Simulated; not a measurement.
# armchair VS2 nanoribbon (N = 6, bare edges): bands by functional and under strain, part 2 of 4

Aim: is the armchair VS2 nanoribbon (N = 6, bare edges) a metal or a semiconductor?

DFT PBE, plane waves, PAW; relaxation of a wire's period (the session's first sound run).

So far: Set-up; Relaxation of atoms and period.

### 2. Relaxation of atoms and period (continued)

Site moment by atom:

| atom | site moment (μB) |
| --- | --- |
| V1 | 0.204 |
| V2 | -0.215 |
| V3 | 0.055 |
| S4 | -0.308 |
| S5 | -0.308 |
| S6 | -0.005 |
| S7 | -0.005 |
| S8 | -0.016 |
| S9 | -0.016 |
| V10 | 0.055 |
| V11 | -0.215 |
| V12 | 0.204 |
| S13 | -0.016 |
| S14 | -0.016 |
| S15 | -0.005 |
| S16 | -0.005 |
| S17 | -0.308 |
| S18 | -0.308 |

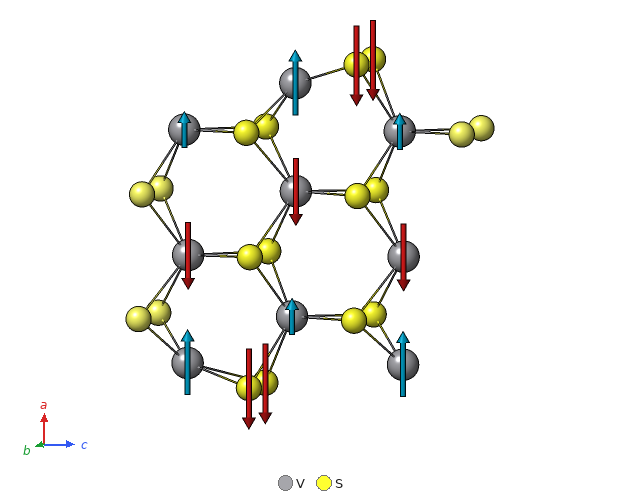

Site moment as arrows, the longest 0.308 μB. Up and down stand for the sign. Arrows give size and sign along the axis of quantisation, drawn up and down the page. Each arrow also spans its atom, so small moments look longer than they are. The two directions have two colours. Some periodic images of atoms are drawn too.

The cell's length comes to 5.444 Å with an absolute moment of 3.56 μB a cell.

### 3. Bands of the perfect wire

This step: DFT PBE, plane waves, PAW; bands of a perfect wire.

At the relaxed period the bands are computed along the axis; those that cross an energy going forward count the channels that a perfect wire would open there.

File input.yaml:

```yaml
crystal:
  lattice:
    - [14.925, 0.0, 0.0]
    - [0.0, 9.98, 0.0]
    - [0.0, 0.0, 5.443528904]
  atoms:
    - { symbol: V, position: [0.264948182, 0.5, 0.007607773], spin: 0.2 }
    - { symbol: V, position: [0.445835415, 0.5, 0.010234763], spin: -0.22 }
    - { symbol: V, position: [0.655734724, 0.5, 0.99235669], spin: 0.05 }
    - { symbol: S, position: [0.228440226, 0.634371416, 0.330109514], spin: -0.31 }
    - { symbol: S, position: [0.228440226, 0.365628584, 0.330109514], spin: -0.31 }
    - { symbol: S, position: [0.448113041, 0.650606877, 0.339106037] }
    - { symbol: S, position: [0.448113041, 0.349393123, 0.339106037] }
    - { symbol: S, position: [0.656670585, 0.660531641, 0.325684835] }
    - { symbol: S, position: [0.656670585, 0.339468359, 0.325684835] }
    - { symbol: V, position: [0.344265276, 0.5, 0.49235669], spin: 0.05 }
    - { symbol: V, position: [0.554164585, 0.5, 0.510234763], spin: -0.22 }
    - { symbol: V, position: [0.735051818, 0.5, 0.507607773], spin: 0.2 }
    - { symbol: S, position: [0.343329415, 0.660531641, 0.825684835] }
    - { symbol: S, position: [0.343329415, 0.339468359, 0.825684835] }
    - { symbol: S, position: [0.551886959, 0.650606877, 0.839106037] }
    - { symbol: S, position: [0.551886959, 0.349393123, 0.839106037] }
    - { symbol: S, position: [0.771559774, 0.634371416, 0.830109514], spin: -0.31 }
    - { symbol: S, position: [0.771559774, 0.365628584, 0.830109514], spin: -0.31 }
magnetization:
  spin_polarized: true
kpoints:
  mp_grid: { grid: [1, 1, 15] }
  band_path: { path: ["Γ", Z], npoints: 50 }
scf:
  occupations: { method: fermi_dirac, width: 0.05 }
hamiltonian:
  xc: pbe
output:
  dos: { e_range: [-5, 4] }
  write_potential: true
  write_density: true
  volumetric_format: npy
  elf: true
```

Launch:

```bash
$ dft run input.yaml --threads 4 --pin off --max-ram 16384MiB --backend cpu --events-out ev --progress --plain --runs-dir out
```

Numbers of over 12 decimals in the logs are rounded to 6 here.

Output:

```text
[...]
Crystal: 18 atoms, lattice volume = 810.822 Å³
Basis set: ecut = 420 eV, 15807 PW (Γ)
Bands: 95, of which v1, the nominal top of the filled ones, is band 75 counted from 1 (74 counted from 0)
Symmetry: 4 space group operations
[...]
k-points: 8 of 15 (time reversal used)
[...]
Starting moments: Σ|m| = 2.18 μB on 10 of 18 sites
[...]
SCF iter   1: F=—  HF=-28309.970722 eV  |F-HF|=—  |Δ(HF+E_count)|=         —  Δρ=2.04e-2 (↑2.04e-2 ↓1.95e-2)  dr2=2.44e1  dr2_m=8.42e-2  M=-1.323 μB ∫|m|=1.972 μB  β_m=0.30  ethr=3.10e-3  ⟨swp⟩=7.0  Hψ=6420  notcnv=0
[...]
SCF iter  20: F=-28309.923457 eV  HF=-28309.923457 eV  |F-HF|=1.31e-10  |Δ(HF+E_count)|=   2.63e-9  Δρ=1.72e-7 (↑1.49e-7 ↓1.72e-7)  dr2=3.05e-10  dr2_m=1.32e-10  M=-2.029 μB ∫|m|=3.545 μB  ethr=1.00e-12  ⟨swp⟩=9.4  Hψ=6702  notcnv=0
SCF 1 converged in 20 iterations: F = -28309.923457 eV  dr2 = 3.05e-10
[...]
WARN: The output density's exchange-correlation potential varies sharply where the density is thin. Do not read a vacuum level from v_tot or v_xc, or from such a field of the output density. On a cell that repeats whose density bears no net charge and no dipole along the vacuum's axis use v_es (v_loc + v_h of the components); under efield.dipole_correction with no amplitude use v_es + v_field, which holds any externa [...]
NSCF: frozen V_eff on 51 k-points
SCF converged after 20 iterations
Magnetization: -2.0287 μB (73.9857 up, 76.0143 down)
Absolute magnetization: 3.5612 μB (∫|ρ↑−ρ↓|, with the PAW one-centre terms)
[...]
Per-site moments (μB) at R_I (Å): [(0.203672, 0.914594), (-0.215303, 0.964335), (0.054808, 0.954774), (-0.308239, 0.938580), (-0.308239, 0.938580), (-0.00465955, 0.954774), (-0.00465955, 0.954774), (-0.016129, 0.914594), (-0.016129, 0.914594), (0.054808, 0.954774), (-0.215303, 0.964335), (0.203672, 0.914594), (-0.016129, 0.914594), (-0.016129, 0.914594), (-0.00465955, 0.954774), (-0.00465955, 0.954774), (-0.308239, 0.938580), (-0.308239, 0.938580)]
Free energy (F): -28309.923457 eV
[...]
Internal energy: -28309.871272 eV  (E = F + TS)
E sigma→0 (E₀):  -28309.897365 eV
Entropy (-TS):   -0.052185 eV (-2.899 meV/atom)
Fermi energy:    0.283998 eV
[...]
--- Band table (eV; the first three rows and the last of 16) ---
  k-point 0 ↑: bands = [... 71 lower, -0.2876, -0.2242, 0.3258, 0.5581, 0.5833, 0.6042, 0.6247, 0.7297, ... 16 higher]
  k-point 1 ↑: bands = [... 71 lower, -0.2910, -0.2234, 0.3102, 0.5699, 0.5734, 0.6182, 0.6200, 0.7432, ... 16 higher]
  k-point 2 ↑: bands = [... 71 lower, -0.3033, -0.2198, 0.2662, 0.5479, 0.6027, 0.6033, 0.6567, 0.7779, ... 16 higher]
  k-point 7 ↓: bands = [... 71 lower, -0.4990, -0.2161, -0.2043, -0.0731, -0.0541, 0.3902, 0.3959, 0.8820, ... 16 higher]
```

Run time: 4.9 min. Hardware: 4 threads of Arm Neoverse V1, shared host; peak memory 4.6 GiB.

Numbers from this step:

- band gap: 0 eV

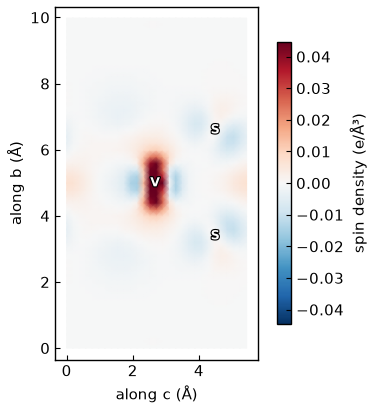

Spin density in the cb plane at fractional x = 0.343, with atoms of V and S within 0.2 Å of it.

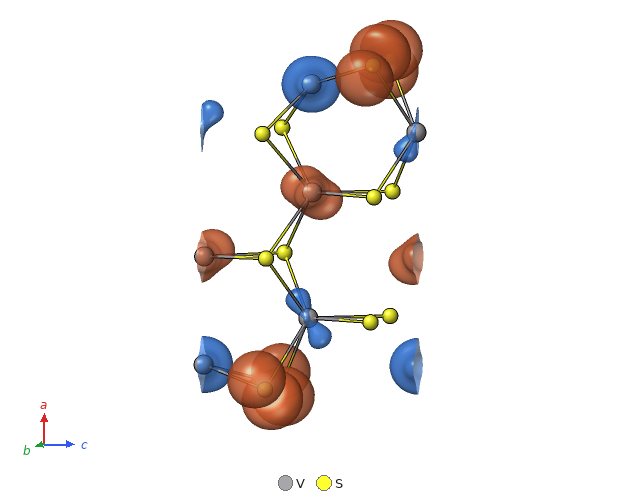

Surfaces of spin density = ±0.057 e/Å³, which hold about 50 % of the integral of its size. The two colours are the two signs.

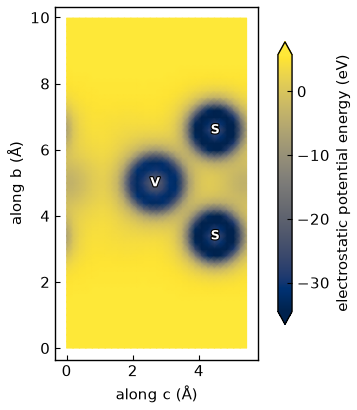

Electrostatic potential energy in the cb plane at fractional x = 0.343, with atoms of V and S within 0.2 Å of it. With pseudopotentials it is smooth inside the atoms' cores, unlike the true potential.

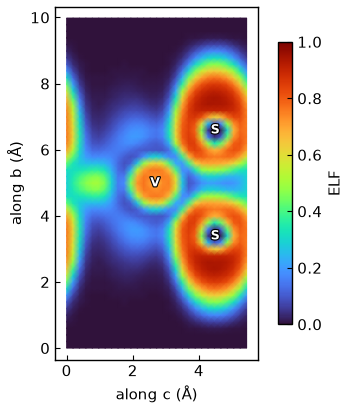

ELF in the cb plane at fractional x = 0.343, with atoms of V and S within 0.2 Å of it. It is the smooth field of the valence electrons, not physical close to the nuclei.

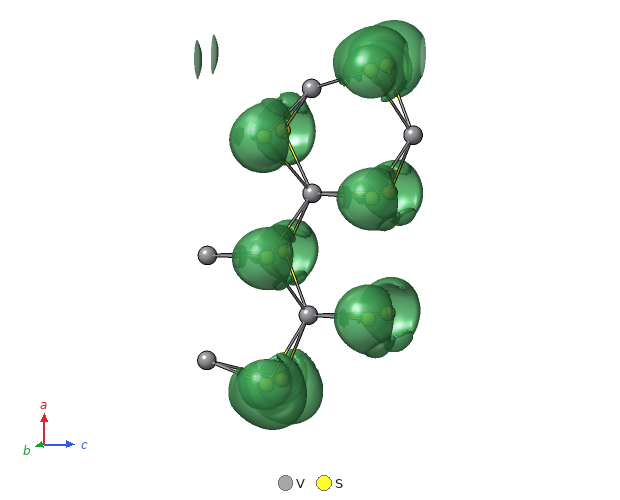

Surface of ELF = 0.85.

Between Γ and Z the bands cross the Fermi level 1 times, so a perfect wire would conduct at least 0.5 G₀, with an absolute moment of 3.56 μB a cell.

### 4. Levels at the same atoms, k-mesh 1×1×12

This step: DFT LDA, plane waves, PAW; bands of a perfect wire at the PBE geometry.

The atoms stay at the PBE geometry and the functional changes. At fixed atoms LDA and the gradient-corrected functionals usually give like bands; this run checks that. Against the first PBE run of this kind, the mesh along the wire has 12 points against 15.

input.yaml: that of step 3 with these lines changed.

```diff
@@ -27,3 +27,3 @@
 kpoints:
-  mp_grid: { grid: [1, 1, 15] }
+  mp_grid: { grid: [1, 1, 12] }
   band_path: { path: ["Γ", Z], npoints: 50 }
@@ -32,8 +32,2 @@
 hamiltonian:
-  xc: pbe
-output:
-  dos: { e_range: [-5, 4] }
-  write_potential: true
-  write_density: true
-  volumetric_format: npy
-  elf: true
+  xc: lda
```

Output:

```text
[...]
Crystal: 18 atoms, lattice volume = 810.822 Å³
Basis set: ecut = 420 eV, 15807 PW (Γ)
Bands: 95, of which v1, the nominal top of the filled ones, is band 75 counted from 1 (74 counted from 0)
Symmetry: 4 space group operations
[...]
k-points: 7 of 12 (time reversal used)
[...]
Starting moments: Σ|m| = 2.18 μB on 10 of 18 sites
[...]
SCF iter   1: F=—  HF=-27607.461075 eV  |F-HF|=—  |Δ(HF+E_count)|=         —  Δρ=2.07e-2 (↑2.07e-2 ↓1.97e-2)  dr2=2.42e1  dr2_m=9.04e-2  M=-1.354 μB ∫|m|=1.881 μB  β_m=0.30  ethr=3.10e-3  ⟨swp⟩=7.1  Hψ=5615  notcnv=0
[...]
SCF iter  15: F=-27606.901765 eV  HF=-27606.901765 eV  |F-HF|=1.06e-10  |Δ(HF+E_count)|=   3.52e-8  Δρ=7.05e-8 (↑7.05e-8 ↓6.42e-8)  dr2=1.55e-10  dr2_m=7.79e-12  M=-2.132 μB ∫|m|=2.265 μB  ethr=1.00e-12  ⟨swp⟩=1.0  Hψ=3551  notcnv=0
SCF 1 converged in 15 iterations: F = -27606.901765 eV  dr2 = 1.55e-10
[...]
SCF converged after 15 iterations
Magnetization: -2.1315 μB (73.9342 up, 76.0658 down)
Absolute magnetization: 2.2690 μB (∫|ρ↑−ρ↓|, with the PAW one-centre terms)
[...]
Per-site moments (μB) at R_I (Å): [(0.016078, 0.914594), (-0.024983, 0.964335), (-0.030349, 0.954774), (-0.287299, 0.938580), (-0.287299, 0.938580), (-0.0097985, 0.954774), (-0.0097985, 0.954774), (-0.011302, 0.914594), (-0.011302, 0.914594), (-0.030349, 0.954774), (-0.024983, 0.964335), (0.016078, 0.914594), (-0.011302, 0.914594), (-0.011302, 0.914594), (-0.0097985, 0.954774), (-0.0097985, 0.954774), (-0.287299, 0.938580), (-0.287299, 0.938580)]
Free energy (F): -27606.901765 eV
[...]
Internal energy: -27606.832346 eV  (E = F + TS)
E sigma→0 (E₀):  -27606.867055 eV
Entropy (-TS):   -0.069419 eV (-3.857 meV/atom)
Fermi energy:    0.040575 eV
[...]
--- Band table (eV; the first three rows and the last of 14) ---
  k-point 0 ↑: bands = [... 71 lower, -0.4628, -0.4440, 0.0461, 0.2638, 0.2937, 0.3828, 0.4423, 0.5023, ... 16 higher]
  k-point 1 ↑: bands = [... 71 lower, -0.4692, -0.4447, 0.0269, 0.2826, 0.3113, 0.3575, 0.4348, 0.5312, ... 16 higher]
  k-point 2 ↑: bands = [... 71 lower, -0.4926, -0.4436, -0.0306, 0.3089, 0.3349, 0.3550, 0.4045, 0.5919, ... 16 higher]
  k-point 6 ↓: bands = [... 71 lower, -0.7423, -0.4007, -0.4007, -0.1621, -0.1621, 0.0559, 0.0559, 0.5420, ... 16 higher]
```

Wall time 3.9 min (4 threads); peak memory 4.5 GiB; 16 min of CPU time.

Numbers from this step:

```yaml
energy_at_zero_smearing: -27606.8671 eV
total_moment: -2.132 μB
absolute_moment: 2.269 μB
```

Site moment by atom:

| atom | site moment (μB) |
| --- | --- |
| V1 | 0.016 |
| V2 | -0.025 |
| V3 | -0.030 |
| S4 | -0.287 |
| S5 | -0.287 |
| S6 | -0.010 |
| S7 | -0.010 |
| S8 | -0.011 |
| S9 | -0.011 |
| V10 | -0.030 |
| V11 | -0.025 |
| V12 | 0.016 |
| S13 | -0.011 |
| S14 | -0.011 |
| S15 | -0.010 |
| S16 | -0.010 |
| S17 | -0.287 |
| S18 | -0.287 |

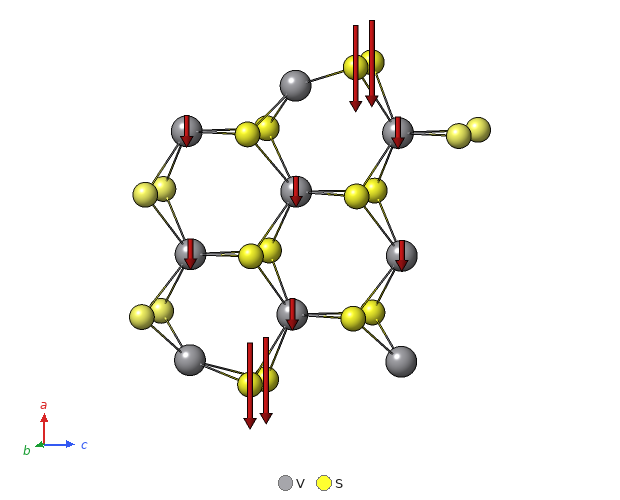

Site moment as arrows, the longest 0.287 μB. Up and down stand for the sign. Arrows give size and sign along the axis of quantisation, drawn up and down the page. Each arrow also spans its atom, so small moments look longer than they are. Some periodic images of atoms are drawn too.

Bands cross the Fermi level, as under PBE at the relaxed period, with an absolute moment of 2.27 μB a cell.

### 5. Another level of theory, k-mesh 1×1×12

This step: DFT PBEsol, plane waves, PAW; bands of a perfect wire at the PBE geometry.

The atoms stay at the PBE geometry and the functional changes. At fixed atoms LDA and the gradient-corrected functionals usually give like bands; this run checks that. Against the first PBE run of this kind, the mesh along the wire has 12 points against 15.

input.yaml: that of step 4 with these lines changed.

```diff
@@ -32,2 +32,2 @@
 hamiltonian:
-  xc: lda
+  xc: pbesol
```

Output:

```text
[...]
Crystal: 18 atoms, lattice volume = 810.822 Å³
Basis set: ecut = 420 eV, 15807 PW (Γ)
Bands: 95, of which v1, the nominal top of the filled ones, is band 75 counted from 1 (74 counted from 0)
Symmetry: 4 space group operations
[...]
k-points: 7 of 12 (time reversal used)
[...]
Starting moments: Σ|m| = 2.18 μB on 10 of 18 sites
[...]
k-point 0 ↑: bands = [... 71 lower, -0.2859, -0.2604, 0.2608, 0.5070, 0.5490, 0.5727, 0.6417, 0.7027, ... 16 higher]
  k-point 1 ↑: bands = [... 71 lower, -0.2927, -0.2606, 0.2395, 0.5257, 0.5494, 0.5697, 0.6328, 0.7301, ... 16 higher]
  k-point 2 ↑: bands = [... 71 lower, -0.3171, -0.2582, 0.1773, 0.5031, 0.5769, 0.5987, 0.6230, 0.7889, ... 16 higher]
  k-point 6 ↓: bands = [... 71 lower, -0.5654, -0.2317, -0.2317, -0.0596, -0.0596, 0.2584, 0.2584, 0.7802, ... 16 higher]
[key lines of the parts left out:]
SCF converged after 17 iterations
Magnetization: -2.1766 μB (73.9117 up, 76.0883 down)
Free energy (F): -27941.373402 eV
Fermi energy:    0.234593 eV
```

Wall time 4.1 min (4 threads); peak memory 4.5 GiB; 16 min of CPU time.

Bands cross the Fermi level, as under PBE at the relaxed period, with an absolute moment of 2.59 μB a cell.

### 6. Levels at the same atoms, k-mesh 1×1×12 (run 2)

This step: DFT PBE, plane waves, PAW; bands of a perfect wire at the PBE geometry.

The same atoms without spin show what the magnetic order does to the bands. Against the first PBE run of this kind, the mesh along the wire has 12 points against 15.

File input.yaml:

```yaml
crystal:
  lattice:
    - [14.925, 0.0, 0.0]
    - [0.0, 9.98, 0.0]
    - [0.0, 0.0, 5.443528904]
  atoms:
    - { symbol: V, position: [0.264948182, 0.5, 0.007607773] }
    - { symbol: V, position: [0.445835415, 0.5, 0.010234763] }
    - { symbol: V, position: [0.655734724, 0.5, 0.99235669] }
    - { symbol: S, position: [0.228440226, 0.634371416, 0.330109514] }
    - { symbol: S, position: [0.228440226, 0.365628584, 0.330109514] }
    - { symbol: S, position: [0.448113041, 0.650606877, 0.339106037] }
    - { symbol: S, position: [0.448113041, 0.349393123, 0.339106037] }
    - { symbol: S, position: [0.656670585, 0.660531641, 0.325684835] }
    - { symbol: S, position: [0.656670585, 0.339468359, 0.325684835] }
    - { symbol: V, position: [0.344265276, 0.5, 0.49235669] }
    - { symbol: V, position: [0.554164585, 0.5, 0.510234763] }
    - { symbol: V, position: [0.735051818, 0.5, 0.507607773] }
    - { symbol: S, position: [0.343329415, 0.660531641, 0.825684835] }
    - { symbol: S, position: [0.343329415, 0.339468359, 0.825684835] }
    - { symbol: S, position: [0.551886959, 0.650606877, 0.839106037] }
    - { symbol: S, position: [0.551886959, 0.349393123, 0.839106037] }
    - { symbol: S, position: [0.771559774, 0.634371416, 0.830109514] }
    - { symbol: S, position: [0.771559774, 0.365628584, 0.830109514] }
kpoints:
  mp_grid: { grid: [1, 1, 12] }
  band_path: { path: ["Γ", Z], npoints: 50 }
scf:
  occupations: { method: fermi_dirac, width: 0.05 }
hamiltonian:
  xc: pbe
```

Output:

```text
[...]
Crystal: 18 atoms, lattice volume = 810.822 Å³
Basis set: ecut = 420 eV, 15807 PW (Γ)
Bands: 93, of which v1, the nominal top of the filled ones, is band 75 counted from 1 (74 counted from 0)
Symmetry: 4 space group operations
[...]
k-points: 7 of 12 (time reversal used)
[...]
--- Band table (eV; the first three rows and the last of 7) ---
  k-point 0: bands = [... 71 lower, -0.2511, -0.2120, 0.2475, 0.2683, 0.2747, 0.6138, 0.6658, 0.7394, ... 14 higher]
  k-point 1: bands = [... 71 lower, -0.2590, -0.2120, 0.2497, 0.2552, 0.2795, 0.5914, 0.6565, 0.7657, ... 14 higher]
  k-point 2: bands = [... 71 lower, -0.2865, -0.2098, 0.1974, 0.2560, 0.3080, 0.5459, 0.6224, 0.8198, ... 14 higher]
  k-point 6: bands = [... 71 lower, -0.5275, -0.1367, -0.1367, 0.3235, 0.3235, 0.3292, 0.3292, 0.8599, ... 14 higher]
[key lines of the parts left out:]
SCF converged after 10 iterations
Free energy (F): -28309.648438 eV
Fermi energy:    0.293387 eV
```

Elapsed: 1.8 min, on 4 threads; peak memory 3.2 GiB; 7 min of CPU time.

Electronic bands along the path, in eV, zero at the Fermi level:

| point | band 72 | band 73 | band 74 | band 75 | band 76 | band 77 | band 78 | band 79 |
| --- | --- | --- | --- | --- | --- | --- | --- | --- |
| Γ | -0.54 | -0.51 | -0.05 | -0.03 | -0.02 | 0.32 | 0.37 | 0.45 |
| Z | -0.82 | -0.43 | -0.43 | 0.03 | 0.03 | 0.04 | 0.04 | 0.57 |

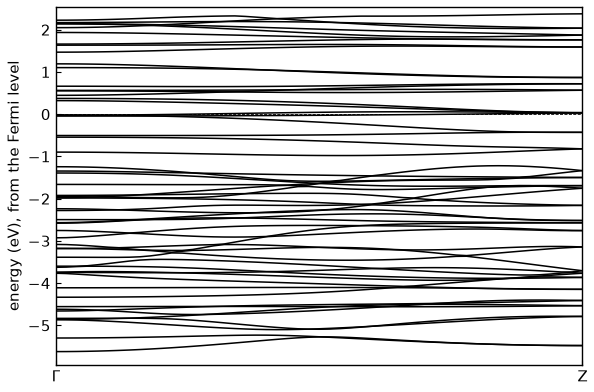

Electronic bands along the path.

Bands cross the Fermi level, as under PBE at the relaxed period.

(Continued in part 3 of 4.)

[Logs are printed without paths, hosts, clocks, repeated set-up lines and the standing remarks that a program may print on its own settings, such as how far it seeks lower states.]

[Hosts, paths, dates, database ids (printed as entryN), source tags and the programs' standing remarks are cut or masked in the printed files.]
